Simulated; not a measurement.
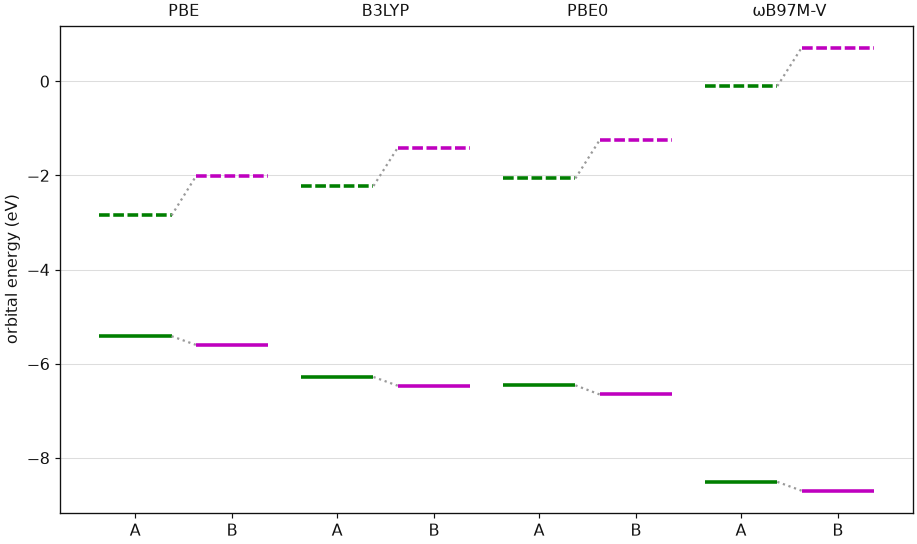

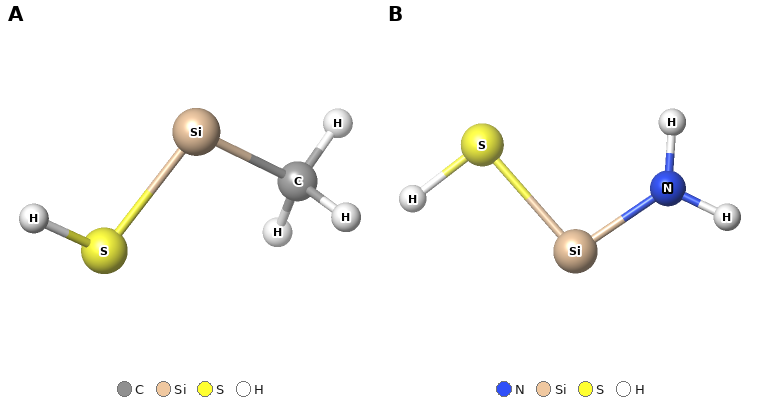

One change: A, CH₄SSi (SMILES C[Si]S), becomes B, SiNH₃S (SMILES N[Si]S). CH₃ on Si is replaced by NH₂. HOMO (solid) and LUMO (dashed) computed in def2-TZVPP at PBE0-D4/def2-TZVP geometries, both minima by their frequencies, gas phase. Empty levels above zero depend strongly on the basis.

**What does the change do to HOMO and LUMO?**

PBE: the HOMO falls by 0.18 eV, the LUMO rises by 0.83 eV, and the separation goes from 2.56 to 3.58 eV. B3LYP: the HOMO falls by 0.19 eV, the LUMO rises by 0.81 eV, and the separation goes from 4.06 to 5.06 eV. PBE0: the HOMO falls by 0.19 eV, the LUMO rises by 0.81 eV, and the separation goes from 4.40 to 5.40 eV. ωB97M-V: the HOMO falls by 0.19 eV, the LUMO rises by 0.81 eV, and the separation goes from 8.41 to 9.41 eV.

**Do the functionals agree on the effect?**

They agree on the direction for both levels; the HOMO shift lies between −0.19 and −0.18 eV and the LUMO shift between 0.81 and 0.83 eV, while the separations themselves differ by up to 5.8 eV between functionals.
